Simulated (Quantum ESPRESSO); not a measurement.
# Dipole at the next field: 1T-MgF2, 2 layers, AA' stacking

How the rows were computed: Quantum ESPRESSO 7.5, vdW-DF-cx, GBRV ultrasoft, PBE files; sawtooth field along the normal with dipole correction, ions clamped, threshold 1e-9 Ry; cell area 8.320 Å².

| field (V/Å) | dipole (e Å a cell) |
| --- | --- |
| 0 | −0.00396 |
| 0.1 | 0.01466 |
| 0.2 | 0.03327 |

To predict: What is the dipole at 0.3 V/Å, and what electrostatic thickness 4πα/A follows from the rows?

**Fit.** The slope is (0.03327 − (−0.00396))/0.2 = 0.1861 e Å²/V, so 4πα/A = 180.95 × 0.1861/8.320 = 4.05 Å. Linear response gives p = −0.00396 + 0.1861 × (0.3) = 0.05188 e Å; a parabola through the three rows gives 0.05187.

What the calculation gave: p = 0.05188 e Å. The line misses by 0.0 % of the induced dipole and the parabola by 0.0 %. The response is linear over this range.

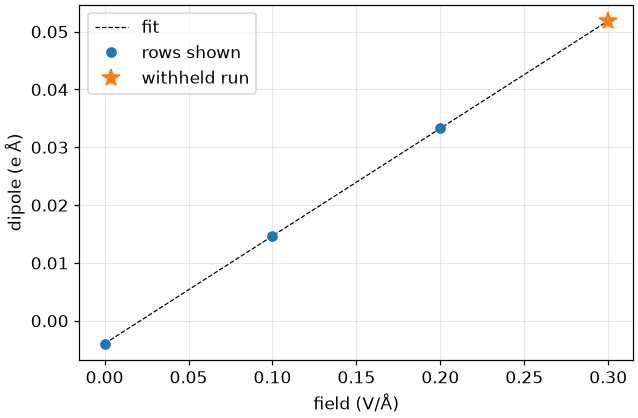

The rows shown, the fit and the withheld run.

**Limits.** Electrons alone respond; local and semilocal functionals tend to overscreen.

Measured cost of this study's runs, whether or not they are used above (Quantum ESPRESSO's pw.x, SCF, vdW-DF-cx, MgF2, 6 atoms, k-mesh 12×12×1, cutoff 40 Ry): 4 runs, 53 to 62 s each, on 4 MPI ranks of Arm Neoverse V2, shared host.
